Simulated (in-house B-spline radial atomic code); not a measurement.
Am⁹³⁺ (Z = 95, 2 electrons); electrons: 1s1 2p1 (open shells shared over both j by 2j + 1). Computed with an in-house B-spline radial code: Dirac-Hartree-Fock, average of configuration, Fermi nucleus, basis-set limit.

```
Z = 95
electrons = 2.0
configuration = 1s1 2p1
hamiltonian = dirac
method = hf
spin_polarised = False
nucleus = fermi
rms_radius = 5.9048
mass_number = 243
atomic_mass = 243.061379889
speed_of_light = 137.035999084
```

Wanted: the number of electrons inside radius r (solid) and the radial density 4πr²ρ (dashed).

The count levels off at 2 electrons. Half of them lie within 0.0226 bohr, 90 % within 0.0649 bohr and 99 % within 0.105 bohr. The radial density has a single maximum, so no shell boundary shows.

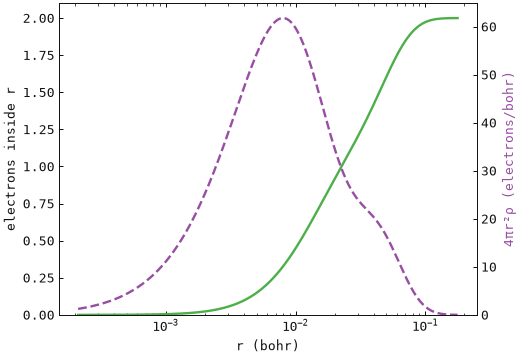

The calculation behind this took 0.34 s (wall time) on one thread (processor not recorded).
